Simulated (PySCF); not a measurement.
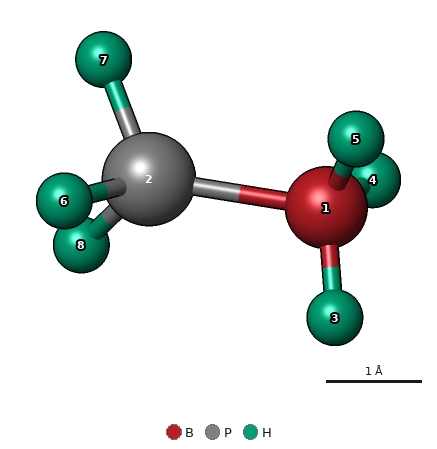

**Figure 1.** The structure as given in the input (ball-and-stick view, seen at a tilt; atoms are numbered from 1 in the order of the input).

**Geometry relaxation of BPH$_{6}$**

System: BPH$_{6}$.
Method: PBE0-D3(BJ)/ma-def2-SVP geometry optimisation, gas phase (PySCF 2.14.0).

## Input file
```
{"job": {"xc": "PBE0", "basis": "ma-def2-SVP", "d3": "d3bj", "grid": 1, "kind": "geom"}, "charge": 0, "multiplicity": 1}
B     -0.876855    -0.126539    -0.083076
P      0.995731     0.095754    -0.360357
H     -1.385791     0.691179    -0.784042
H     -1.100590    -1.248523    -0.415088
H     -1.036363     0.071231     1.080853
H      1.618040     1.298862    -0.063236
H      1.908546    -0.714127     0.298085
H      1.546495    -0.051841    -1.624416
```

The first line tells a small driver script what to run in PySCF; the rest is the geometry in Å.

Run as:
```bash
OMP_NUM_THREADS=1 python <driver script> task.json out
```

## What the program printed
```
step   0  E = -369.48114869  max force = 0.015534
step   1  E = -369.48446074  max force = 0.006340
step   2  E = -369.48453996  max force = 0.000123
step   3  E = -369.48454036  max force = 0.000018
optimisation converged
```

## Trajectory as extended XYZ (Å, eV, eV/Å), 4 frames, from step=0 to step=3
```
8
Properties=species:S:1:pos:R:3:forces:R:3 step=0 energy=-10054.09416
B    -0.8769   -0.1265   -0.0831    0.1329   0.0167  -0.0216
P     0.9957    0.0958   -0.3604   -0.3054  -0.0385   0.0457
H    -1.3858    0.6912   -0.7840   -0.2196   0.4902  -0.4185
H    -1.1006   -1.2485   -0.4151   -0.0511  -0.6464  -0.2047
H    -1.0364    0.0712    1.0809   -0.0149   0.1233   0.6655
H     1.6180    1.2989   -0.0632    0.1026   0.7675   0.2434
H     1.9085   -0.7141    0.2981    0.3003  -0.5773   0.4890
H     1.5465   -0.0518   -1.6244    0.0552  -0.1354  -0.7988
8
Properties=species:S:1:pos:R:3:forces:R:3 step=1 energy=-10054.18429
B    -0.8729   -0.1262   -0.0849   -0.1480  -0.0194   0.0226
P     1.0092    0.0968   -0.3615    0.3260   0.0406  -0.0498
H    -1.3801    0.7188   -0.8072    0.0301  -0.0145   0.0135
H    -1.0876   -1.2784   -0.4304    0.0227   0.0267   0.0042
H    -1.0222    0.0774    1.1106    0.0211  -0.0033  -0.0288
H     1.5956    1.3532   -0.0411   -0.0777  -0.1083  -0.0230
H     1.9025   -0.7595    0.3411   -0.1040   0.0689  -0.0531
H     1.5225   -0.0666   -1.6787   -0.0703   0.0093   0.1143
8
Properties=species:S:1:pos:R:3:forces:R:3 step=2 energy=-10054.18644
B    -0.8761   -0.1274   -0.0852   -0.0039   0.0003  -0.0002
P     1.0141    0.0981   -0.3620    0.0037  -0.0004  -0.0001
H    -1.3766    0.7197   -0.8080    0.0026  -0.0042   0.0046
H    -1.0834   -1.2790   -0.4332    0.0013   0.0061   0.0011
H    -1.0191    0.0757    1.1100    0.0005  -0.0019  -0.0063
H     1.5901    1.3524   -0.0409   -0.0020  -0.0046  -0.0019
H     1.8972   -0.7572    0.3427   -0.0021   0.0044  -0.0025
H     1.5195   -0.0669   -1.6756   -0.0001   0.0003   0.0052
8
Properties=species:S:1:pos:R:3:forces:R:3 step=3 energy=-10054.18646
B    -0.8763   -0.1279   -0.0862    0.0006  -0.0004   0.0002
P     1.0141    0.0984   -0.3613   -0.0008   0.0002  -0.0003
H    -1.3764    0.7195   -0.8083    0.0002   0.0003   0.0003
H    -1.0830   -1.2789   -0.4352    0.0002   0.0003  -0.0005
H    -1.0200    0.0741    1.1088   -0.0005  -0.0006  -0.0001
H     1.5891    1.3529   -0.0405   -0.0005   0.0002  -0.0003
H     1.8973   -0.7556    0.3443   -0.0001   0.0004   0.0006
H     1.5209   -0.0669   -1.6740    0.0009  -0.0004   0.0001
```

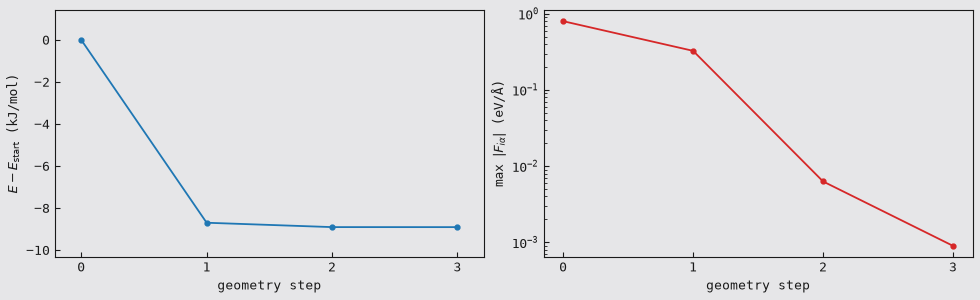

**Figure 2.** Progress of the relaxation, step by step (steps are counted from 0).

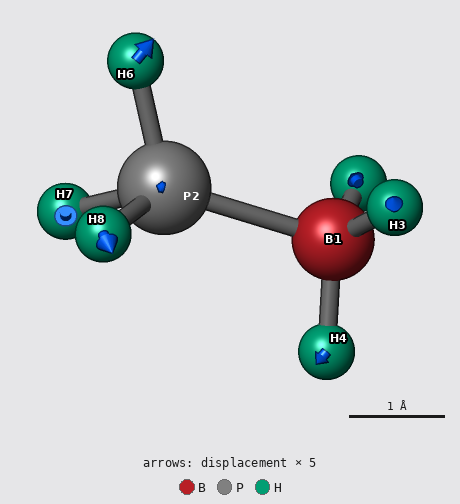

**Figure 3.** The starting structure with the displacements as blue arrows, magnified 5 times (ball-and-stick view, seen at a tilt). The two geometries are laid on each other by the best rigid fit. The energy falls by 8.90 kJ/mol in 3 geometry steps. The largest force component goes from 0.8 to 0.0009 eV/Å. The largest moves after the best rigid fit, 0.062 Å, are those of H6, H7 and H8. By element the largest moves are H 0.062 Å, P 0.019 Å, B 0.001 Å. Among the contacts that change: P2–H6 1.387 → 1.417 Å, B1–H3 1.191 → 1.220 Å, B1–P2 1.906 → 1.924 Å. Among the angles that change: H6–P2–H7 96.3° → 99.7°, B1–P2–H6 120.7° → 118.1°. (Atoms are counted from 1 in the order of the input.)

## Summary

```json
{"quantity": "outcome", "value": "converged"}
{"quantity": "total energy", "value": "−369.484540 hartree"}
{"quantity": "dipole moment", "value": "4.26 D"}
{"quantity": "point group", "value": "C3v"}
{"quantity": "hardware", "value": "1 CPU thread, shared host"}
{"quantity": "wall time", "value": "3.6 s"}
{"quantity": "peak memory", "value": "0.33 GiB"}
```

Hardware used: one thread of Arm Neoverse V2. The machine was shared with other jobs.
